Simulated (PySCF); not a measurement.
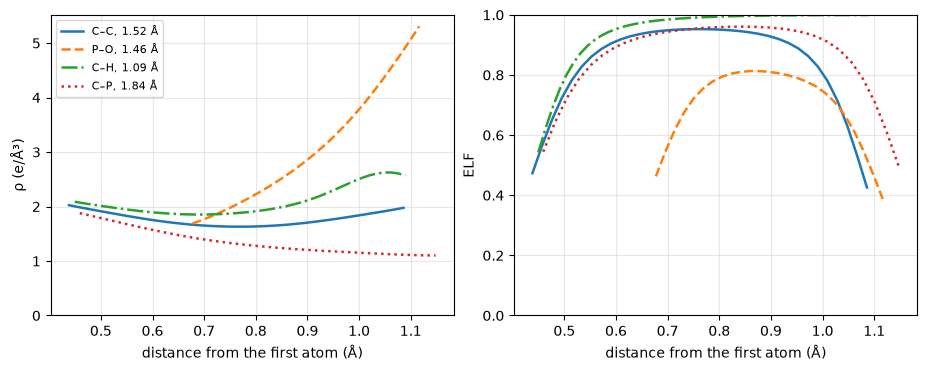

Figure. C4H9OP (SMILES O=[PH]1CCCC1). Total electron density and ELF along straight lines between neighbouring atoms. The curves leave out the atomic cores.

Geometry: GFN2-xTB.

Computed with PBE0/pcSseg-1, SCF density, gas phase, non-relativistic (PySCF).

The calculation's input:

```
{"job": {"kind": "nmr", "xc": "PBE0", "basis": "pcSseg-1"}, "charge": 0, "multiplicity": 1}
O      1.085239     2.501959    -0.144101
P      0.691915     1.239892     0.485435
C      1.322958    -0.308801    -0.273691
C      0.148503    -1.275772    -0.182573
C     -1.106948    -0.463851    -0.500549
C     -1.088443     0.770980     0.401938
H      1.033614     1.156236     1.836884
H      2.223754    -0.679216     0.214895
H      1.566935    -0.071353    -1.312990
H      0.074317    -1.673739     0.831533
H      0.264524    -2.114038    -0.870745
H     -1.071906    -0.151966    -1.546729
H     -2.012142    -1.053943    -0.351022
H     -1.668225     1.599060    -0.006078
H     -1.468510     0.532541     1.395881
```

Launched as:

```sh
OMP_NUM_THREADS=1 python probes_run.py task.json out
```

### What kind of bonding do the profiles show?

C–C (1.52 Å): the density is about 1.6 e/Å³ at the midpoint; the ELF peaks at about 0.95 between the atoms (a covalent bond).
P–O (1.46 Å): ρ is about 1.9 e/Å³ halfway; the ELF peaks at about 0.80 between the atoms: a polar covalent bond.
C–H (1.09 Å): the density is about 2 e/Å³ at the midpoint; the ELF climbs to about 1 towards the hydrogen, as it does in any bond to H; a covalent bond by its length.
C–P (1.84 Å): ρ is about 1.2 e/Å³ halfway; the ELF peaks at about 0.95 between the atoms, as expected for a covalent bond.

Time and hardware: the PBE0/pcSseg-1 NMR shielding run behind this (15 atoms in its input) took 37 s of wall time on one thread of Arm Neoverse N1, with a peak memory of 0.73 GiB. The host was shared with other jobs.
